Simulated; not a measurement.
## Run report: RuO4, single-point calculation

System: RuO4, multiplicity 3, SMILES [O]=[Ru](=[O])(=[O])=[O].
Method: MP2/def2-SVP, UHF, core potentials def2-SVP.

The geometry is that of the parent species in another charge or spin state. The geometry comes from this level: PBE0-D4/def2-TZVP.

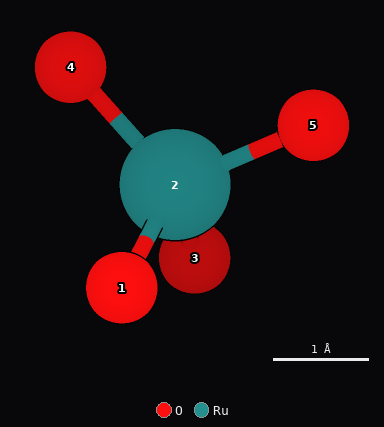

The structure (ball-and-stick view, seen at a tilt; atoms are numbered from 1 in the order of the input). Sticks mark near contacts. Bond lengths as drawn: O–Ru 1.66 Å.

**Input file**
```yaml
crystal:
  periodic: [false, false, false]
  atoms:
    - {symbol: O, position_ang: [-0.839900, -0.286700, 1.406400]}
    - {symbol: Ru, position_ang: [0.000000, 0.000000, 0.000000]}
    - {symbol: O, position_ang: [1.399200, -0.898800, -0.003100]}
    - {symbol: O, position_ang: [-0.938400, -0.430700, -1.303700]}
    - {symbol: O, position_ang: [0.379100, 1.616200, -0.099600]}
basis:
  gaussian:
    orbitals: def2-SVP
magnetization:
  spin_polarized: true
  initial_magnetization: 2
correlation:
  method: mp2
  frozen_orbitals: {O: 1, Ru: 0}
accuracy: high
```

Machine: 1 thread of Arm Neoverse V2, 24 GiB of memory available, shared host.

Command:
```bash
dft run molecule.yaml --threads 1 --pin off --max-ram 3480MiB --events-out events.jsonl --progress --plain --runs-dir runs
```

**Output**
```
Functional definition: HF
  name "HF"
  exchange = exact_x
  correlation = 0
1901 factors; integrals over basis functions are off by at most 2.8e-9 eV
mean field evaluation 1: about -10679.3289 eV, gradient 5.4e1 eV
mean field evaluation 2: about -10679.6525 eV, gradient 5.5e1 eV
mean field evaluation 4: about -10690.7818 eV, gradient 8.0e0 eV
mean field evaluation 8: about -10692.6399 eV, gradient 2.3e0 eV
mean field evaluation 16: about -10693.1522 eV, gradient 6.0e-1 eV
mean field evaluation 32: about -10693.6012 eV, gradient 1.3e-4 eV
mean field evaluation 64: about -10624.3073 eV, gradient 1.5e2 eV
mean field evaluation 96: about -10607.4863 eV, gradient 1.4e2 eV
mean field evaluation 128: about -10615.9589 eV, gradient 1.5e2 eV
mean field evaluation 160: about -10623.8582 eV, gradient 1.5e2 eV
mean field evaluation 192: about -10636.6042 eV, gradient 1.2e2 eV
mean field evaluation 224: about -10614.4838 eV, gradient 1.5e2 eV
mean field evaluation 256: about -10692.7199 eV, gradient 8.3e-1 eV
mean field evaluation 288: about -10692.7054 eV, gradient 1.2e0 eV
mean field evaluation 320: about -10689.8422 eV, gradient 1.1e0 eV
mean field evaluation 352: about -10682.1845 eV, gradient 3.6e1 eV
mean field evaluation 384: about -10693.2791 eV, gradient 7.6e-8 eV
mean field evaluation 416: about -10693.5961 eV, gradient 3.2e-1 eV
mean field evaluation 448: about -10693.6012 eV, gradient 3.0e-2 eV
mean field evaluation 480: about -10693.5979 eV, gradient 1.4e-1 eV
mean field evaluation 512: about -10693.6012 eV, gradient 4.0e-3 eV
mean field evaluation 544: about -10693.6012 eV, gradient 1.1e-2 eV
mean field evaluation 576: about -10680.9302 eV, gradient 3.9e1 eV
mean field evaluation 608: about -10688.6881 eV, gradient 7.7e0 eV
mean field evaluation 640: about -10693.6006 eV, gradient 1.7e-3 eV
mean field evaluation 672: about -10693.4499 eV, gradient 8.1e-1 eV
mean field evaluation 704: about -10693.6006 eV, gradient 2.8e-3 eV
mean field evaluation 736: about -10693.6013 eV, gradient 9.3e-7 eV
mean field evaluation 768: about -10693.6012 eV, gradient 1.9e-8 eV
mean field evaluation 800: about -10693.6010 eV, gradient 3.2e-3 eV
mean field evaluation 832: about -10693.5981 eV, gradient 1.8e-1 eV
mean field evaluation 864: about -10693.6003 eV, gradient 1.9e-1 eV
mean field evaluation 896: about -10693.6012 eV, gradient 2.8e-8 eV
mean field evaluation 928: about -10692.6758 eV, gradient 1.6e-2 eV
mean field evaluation 960: about -10693.1203 eV, gradient 1.8e0 eV
mean field evaluation 992: about -10693.4229 eV, gradient 4.5e-2 eV
mean field evaluation 1024: about -10693.6012 eV, gradient 9.4e-6 eV
mean field -10693.60125091 eV, -392.9825975877 hartree, gradient 6.6e-8 eV, S^2 3.108942; 39 other end points of the search recorded, 0 dependent functions left out
4 core orbitals not correlated: weight in the atoms' cores, before any rotation towards them, 1.000 or more for the frozen orbitals, at most 0.000 for the correlated occupied ones
reference -10693.60125091 eV, -392.9825975877 hartree; 21, 19 occupied and 62, 64 virtual orbitals, 1901 factors
second order -30.12683099 eV of doubles, -0.00000000 eV of singles
Total energy: -10723.72808190 eV, -394.0897382058 hartree
```

**Key numbers**

- outcome: converged
- total energy: −394.089738 hartree
- SCF energy: −392.982598 hartree
- MP2 energy: −394.089738 hartree
- correlation energy: −1.107141 hartree
- basis functions: 87
- ⟨S²⟩: 3.109
- SCF solution under orbital rotations: stable
- wall time: 3.7 min
- peak memory: 0.47 GiB

**Notes**

⟨S²⟩ is 3.11 against 2.00 for a pure state: the solution is spin-contaminated.
